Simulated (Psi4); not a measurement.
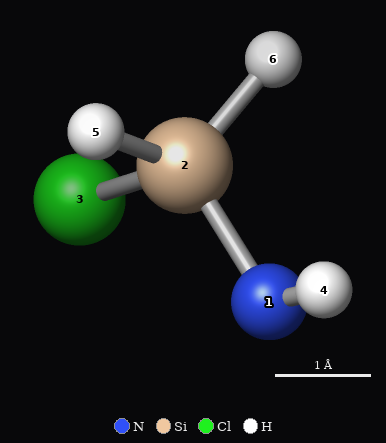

*The structure (ball-and-stick view, seen at a tilt; atoms are numbered from 1 in the order of the input).*

Bond lengths as drawn: Cl–Si 2.04 Å, H–N 1.02 Å, H–Si 1.48 Å and N–Si 1.74 Å.

Single-point calculation of SiNH3Cl (part 1 of 2)

System: SiNH3Cl, multiplicity 2.
Method: MP2/CBS, UHF (Psi4 1.11).

The geometry comes from this level: PBE0-D4/def2-TZVP.

The input (calc.py)
```python
import psi4

psi4.set_memory(1600000000)
psi4.set_num_threads(1)
psi4.core.set_output_file('run.log', False)

with open('clh3nsi.xyz') as f:
    atoms = ''.join(f.readlines()[2:])
mol = psi4.geometry('0 2\n' + atoms + '')

psi4.set_options({
    'reference': 'uhf',
    'scf_type': 'pk',
    'freeze_core': True,
})

e, wfn = psi4.energy('mp2/cc-pv[dt]z', return_wfn=True)
print(f'total energy {e:.8f} hartree = {e * 27.211386:.5f} eV')
```

File clh3nsi.xyz
```
6
ClH3NSi
N     -1.120700    -0.619300    -0.515800
Si     0.327700     0.083100     0.143100
Cl     1.532200    -1.405400     0.854900
H     -1.761400     0.086800    -0.887700
H      1.072900     0.808700    -0.916500
H     -0.008600     0.982100     1.275900
```

Run on 1 thread of Intel Xeon (Granite Rapids), 16 GiB of memory available, shared host.

Command:
```bash
python calc.py
```

What the program printed
```
Psi4 1.11 release

   => Loading Basis Set <=

    Name: CC-PVTZ
    Role: ORBITAL
    Keyword: BASIS

         ---------------------------------------------------------
                                   SCF
                              UHF Reference
                        1 Threads,   1525 MiB Core
         ---------------------------------------------------------

  ==> Geometry <==

    Molecular point group: c1
    Full point group: C1

    Geometry (in Bohr), charge = 0, multiplicity = 2:

       Center              X                  Y                   Z               Mass
    ------------   -----------------  -----------------  -----------------  -----------------
         N           -3.213090781497     0.096250859546    -1.592476853466    14.003074004430
         SI          -0.476011461384     1.423594490068    -0.347336309402    27.976926534650
         CL           1.800163656730    -1.389262847676     0.997770746699    34.968852682000
         H           -4.423838310078     1.430586476732    -2.295265999524     1.007825032230
         H            0.932212447307     2.794779766700    -2.349690111937     1.007825032230
         H           -1.111526357376     3.122458276855     1.793345445516     1.007825032230

  Running in c1 symmetry.

  Rotational constants: A =      0.67067  B =      0.13712  C =      0.11870 [cm^-1]
  Rotational constants: A =  20106.32232  B =   4110.89316  C =   3558.54230 [MHz]
  Nuclear repulsion =  140.520318011058464

  Charge       = 0
  Multiplicity = 2
  Electrons    = 41
  Nalpha       = 21
  Nbeta        = 20

  ==> Algorithm <==

  SCF Algorithm Type is PK.
  DIIS enabled.
  MOM disabled.
  Fractional occupation disabled.
  Guess Type is SAD.
  Energy threshold   = 1.00e-08
  Density threshold  = 1.00e-08
  Integral threshold = 1.00e-12

  ==> Primary Basis <==

  Basis Set: CC-PVTZ
    Blend: CC-PVTZ
    Number of shells: 52
    Number of basis functions: 140
    Number of Cartesian functions: 158
    Spherical Harmonics?: true
    Max angular momentum: 3

  ==> Integral Setup <==

  Using in-core PK algorithm.
   Calculation information:
      Number of atoms:                   6
      Number of AO shells:              52
      Number of primitives:            170
      Number of atomic orbitals:       158
      Number of basis functions:       140

      Integral cutoff                 1.00e-12
      Number of threads:                 1

  Performing in-core PK
  Using 97426770 doubles for integral storage.
  We computed 919463 shell quartets total.
  Whereas there are 950131 unique shell quartets.

  ==> DiskJK: Disk-Based J/K Matrices <==

    J tasked:                  Yes
    K tasked:                  Yes
    wK tasked:                  No
    Memory [MiB]:             1144
    Schwarz Cutoff:          1E-12

  Minimum eigenvalue in the overlap matrix is 1.9601869034E-03.
  Reciprocal condition number of the overlap matrix is 3.6406884250E-04.
    Using symmetric orthogonalization.

  ==> Pre-Iterations <==

  SCF Guess: Superposition of Atomic Densities via on-the-fly atomic UHF (no occupation information).

   -------------------------
    Irrep   Nso     Nmo
   -------------------------
     A        140     140
   -------------------------
    Total     140     140
   -------------------------

  ==> Iterations <==

                        Total Energy        Delta E     RMS |[F,P]|

   @UHF iter SAD:  -803.94562108801892   -8.03946e+02   0.00000e+00
   @UHF iter   1:  -804.47870054910459   -5.33079e-01   3.60821e-03 ADIIS/DIIS
   @UHF iter   2:  -804.60239054211752   -1.23690e-01   2.95799e-03 ADIIS/DIIS
   @UHF iter   3:  -804.69264702341832   -9.02565e-02   6.25423e-04 ADIIS/DIIS
   @UHF iter   4:  -804.70785253717929   -1.52055e-02   2.21018e-04 ADIIS/DIIS
   @UHF iter   5:  -804.70991463728524   -2.06210e-03   7.99319e-05 DIIS
   @UHF iter   6:  -804.71017609792295   -2.61461e-04   4.19608e-05 DIIS
   @UHF iter   7:  -804.71023836738141   -6.22695e-05   1.42566e-05 DIIS
   @UHF iter   8:  -804.71024679964842   -8.43227e-06   4.82501e-06 DIIS
   @UHF iter   9:  -804.71024773747467   -9.37826e-07   1.93757e-06 DIIS
   @UHF iter  10:  -804.71024788094292   -1.43468e-07   6.48641e-07 DIIS
   @UHF iter  11:  -804.71024789689341   -1.59505e-08   2.15970e-07 DIIS
   @UHF iter  12:  -804.71024789832359   -1.43018e-09   9.62630e-08 DIIS
   @UHF iter  13:  -804.71024789864703   -3.23439e-10   4.21450e-08 DIIS
   @UHF iter  14:  -804.71024789873024   -8.32188e-11   1.24446e-08 DIIS
   @UHF iter  15:  -804.71024789873661   -6.36646e-12   4.14122e-09 DIIS
  Energy and wave function converged.

  ==> Post-Iterations <==

   @Spin Contamination Metric:   8.878290071E-03
   @S^2 Expected:                7.500000000E-01
   @S^2 Observed:                7.588782901E-01
   @S   Expected:                5.000000000E-01
   @S   Observed:                5.000000000E-01

    Orbital Energies [Eh]
    ---------------------

    Alpha Occupied:

       1A   -104.828613     2A    -68.834646     3A    -15.596563
       4A    -10.555753     5A     -8.022234     6A     -8.021071
       7A     -8.021050     8A     -6.177888     9A     -4.284949
      10A     -4.283957    11A     -4.283899    12A     -1.170222
      13A     -1.096873    14A     -0.725566    15A     -0.620484
      16A     -0.576332    17A     -0.538641    18A     -0.498419
      19A     -0.481350    20A     -0.464305    21A     -0.449586

    Alpha Virtual:

      22A      0.124387    23A      0.146123    24A      0.176180
      25A      0.192253    26A      0.208441    27A      0.293003
      28A      0.296516    29A      0.336190    30A      0.354105
      31A      0.354372    32A      0.400133    33A      0.405562
      34A      0.419988    35A      0.485639    36A      0.516966
      37A      0.526822    38A      0.561902    39A      0.595147
      40A      0.600133    41A      0.642369    42A      0.669668
      43A      0.706849    44A      0.734834    45A      0.773948
      46A      0.800910    47A      0.807940    48A      0.824199
      49A      0.871253    50A      0.877288    51A      0.960750
      52A      0.985054    53A      1.034635    54A      1.066707
      55A      1.107362    56A      1.138923    57A      1.154324
      58A      1.208606    59A      1.220626    60A      1.222184
      61A      1.288812    62A      1.361574    63A      1.425642
      64A      1.442136    65A      1.449172    66A      1.472940
      67A      1.518340    68A      1.553809    69A      1.598015
      70A      1.662311    71A      1.709516    72A      1.755725
      73A      1.773458    74A      1.808335    75A      1.875378
      76A      1.995776    77A      2.038934    78A      2.277302
      79A      2.278260    80A      2.339383    81A      2.345217
      82A      2.386350    83A      2.412119    84A      2.415842
      85A      2.495865    86A      2.535888    87A      2.540481
      88A      2.607575    89A      2.609427    90A      2.637502
      91A      2.714318    92A      2.755558    93A      2.778217
      94A      2.873881    95A      2.913718    96A      3.032138
      97A      3.198271    98A      3.305248    99A      3.432118
     100A      3.448492   101A      3.494148   102A      3.526447
     103A      3.577910   104A      3.590502   105A      3.644429
     106A      3.735986   107A      3.736569   108A      3.839265
     109A      3.863860   110A      3.897005   111A      3.957035
     112A      3.970683   113A      3.979644   114A      4.121301
     115A      4.122744   116A      4.172803   117A      4.203445
     118A      4.276599   119A      4.293169   120A      4.333470
     121A      4.354542   122A      4.366666   123A      4.475584
     124A      4.488065   125A      4.563458   126A      4.642922
     127A      4.704326   128A      4.790715   129A      4.940348
     130A      5.061503   131A      5.149030   132A      5.265382
     133A      5.391219   134A      5.406007   135A      5.665637
     136A      5.915333   137A      5.970727   138A      6.036621
     139A      6.254330   140A     10.256574

    Beta Occupied:

       1A   -104.828705     2A    -68.835323     3A    -15.567673
       4A    -10.555855     5A     -8.022424     6A     -8.021222
       7A     -8.021165     8A     -6.178856     9A     -4.285611
      10A     -4.285315    11A     -4.284870    12A     -1.104467
      13A     -1.044420    14A     -0.716140    15A     -0.596053
      16A     -0.533941    17A     -0.533304    18A     -0.469251
      19A     -0.452152    20A     -0.439413

    Beta Virtual:

      21A      0.060379    22A      0.129077    23A      0.147918
      24A      0.179593    25A      0.195923    26A      0.241480
      27A      0.293446    28A      0.303376    29A      0.338869
      30A      0.355946    31A      0.371383    32A      0.401025
      33A      0.420668    34A      0.423142    35A      0.489644
      36A      0.524539    37A      0.535103    38A      0.565545
      39A      0.602117    40A      0.605433    41A      0.650375
      42A      0.685044    43A      0.733006    44A      0.778659
      45A      0.798367    46A      0.811415    47A      0.823951
      48A      0.827015    49A      0.875416    50A      0.889717
      51A      0.973351    52A      0.997689    53A      1.043843
      54A      1.084987    55A      1.108479    56A      1.148836
      57A      1.161889    58A      1.210993    59A      1.225192
      60A      1.226709    61A      1.294011    62A      1.364632
      63A      1.441141    64A      1.453592    65A      1.459585
      66A      1.496489    67A      1.520060    68A      1.555388
      69A      1.602856    70A      1.666862    71A      1.732377
      72A      1.765397    73A      1.792161    74A      1.837733
      75A      1.905643    76A      2.007999    77A      2.052228
      78A      2.277235    79A      2.278635    80A      2.339494
      81A      2.345278    82A      2.386593    83A      2.412096
      84A      2.415952    85A      2.496500    86A      2.535807
      87A      2.541002    88A      2.607464    89A      2.609637
      90A      2.639406    91A      2.716404    92A      2.760354
      93A      2.779102    94A      2.875625    95A      2.914587
      96A      3.038128    97A      3.202214    98A      3.383649
      99A      3.447591   100A      3.454318   101A      3.500602
     102A      3.537205   103A      3.589386   104A      3.594328
     105A      3.651176   106A      3.743411   107A      3.766628
     108A      3.841756   109A      3.866998   110A      3.901392
     111A      3.959800   112A      3.983339   113A      3.984619
     114A      4.129675   115A      4.135534   116A      4.180852
     117A      4.209158   118A      4.281429   119A      4.309824
     120A      4.350360   121A      4.361931   122A      4.379209
     123A      4.496087   124A      4.520689   125A      4.568615
     126A      4.674198   127A      4.736594   128A      4.816881
     129A      4.943816   130A      5.123706   131A      5.192080
     132A      5.327821   133A      5.397601   134A      5.418534
     135A      5.679197   136A      5.945942   137A      5.979971
     138A      6.044143   139A      6.269102   140A     10.278706

    Final Occupation by Irrep:
              A
    DOCC [    20 ]
    SOCC [     1 ]
    NA   [    21 ]
    NB   [    20 ]

  @UHF Final Energy:  -804.71024789873661

   => Energetics <=

    Nuclear Repulsion Energy =            140.5203180110584640
    One-Electron Energy =               -1392.1525720237632413
    Two-Electron Energy =                 446.9220061139682230
    Total Energy =                       -804.7102478987366112

  UHF NO Occupations:
  HONO-2 :   19  A 1.9993218
  HONO-1 :   20  A 1.9972340
  HONO-0 :   21  A 1.0000000
  LUNO+0 :   22  A 0.0027660
  LUNO+1 :   23  A 0.0006782
  LUNO+2 :   24  A 0.0005522
  LUNO+3 :   25  A 0.0003994

Computation Completed

Properties will be evaluated at   0.000000,   0.000000,   0.000000 [a0]

Properties computed using the SCF density matrix

 Multipole Moments:

 ------------------------------------------------------------------------------------
     Multipole            Electronic (a.u.)      Nuclear  (a.u.)        Total (a.u.)
 ------------------------------------------------------------------------------------

 L = 1.  Multiply by 2.5417464519 to convert [e a0] to [Debye]
 Dipole X            :          2.7869119           -3.1561660           -0.3692541
 Dipole Y            :         -3.4095354            4.3344350            0.9248995
 Dipole Z            :          1.6442962           -1.8995543           -0.2552580
 Magnitude           :                                                    1.0280780

 ------------------------------------------------------------------------------------

	total time  =         13 seconds =       0.22 minutes

  //>>>>>>>>>>>>>>>>>>>>>>>>>>>>>>>>>>>//
  //               DFMP2               //
  //<<<<<<<<<<<<<<<<<<<<<<<<<<<<<<<<<<<//

   => Loading Basis Set <=

    Name: (CC-PVTZ AUX)
    Role: RIFIT
    Keyword: DF_BASIS_MP2

	 --------------------------------------------------------
	                          DF-MP2
	      2nd-Order Density-Fitted Moller-Plesset Theory
	              UMP2 Wavefunction,   1 Threads

	 --------------------------------------------------------

	 --------------------------------------------------------
	                 NBF =   140, NAUX =   415
	 --------------------------------------------------------
	   CLASS    FOCC     OCC    AOCC    AVIR     VIR    FVIR
	   ALPHA      11      21      10     119     119       0
	    BETA      11      20       9     120     120       0
	 --------------------------------------------------------
```

The Psi4 run behind this (6 atoms in its input) took 18 s of wall time on one thread of Intel Xeon 6975P-C (Granite Rapids). The machine was shared, so the time is rough.
